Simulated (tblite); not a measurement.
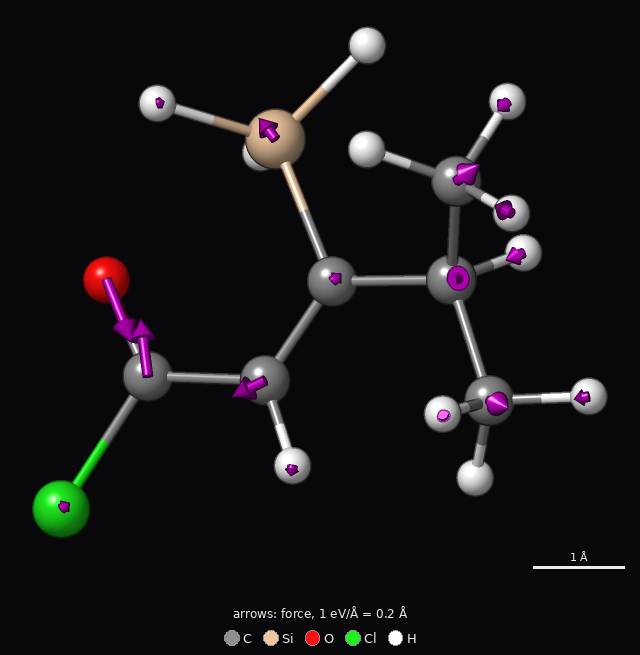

Starting geometry of C6H11ClOSi with the computed forces as purple arrows. The picture is a ball-and-stick view, seen at a tilt.

Method: GFN2-xTB geometry optimisation, gas phase in tblite. 

What follows when this structure is relaxed?

Answer. It isn't relaxed: the largest force vector, on the O atom, is 4.12 eV/Å. The final displacements have little in common with the starting forces (cosine between the two patterns 0.12). After 127 geometry steps the energy has fallen by 0.672 eV. An H atom moves most after the best rigid fit: 1.14 Å. By element the largest moves are H 1.14 Å, Cl 0.48 Å, Si 0.32 Å, C 0.31 Å, O 0.06 Å. Among the contacts that change: C–O 1.267 → 1.201 Å, C–Si 1.853 → 1.908 Å, C–H 1.147 → 1.096 Å, C–C 1.475 → 1.433 Å. Bond angles that change, for instance: H–Si–H 108.3° → 118.4°, C–C–Cl 119.5° → 114.1°, H–Si–H 111.7° → 106.5°. Among other motions, groups turn about C–C by about 45°, C–C by about 20°. Cost: 1.1 s on 1 thread of Arm Neoverse V2 (shared host).
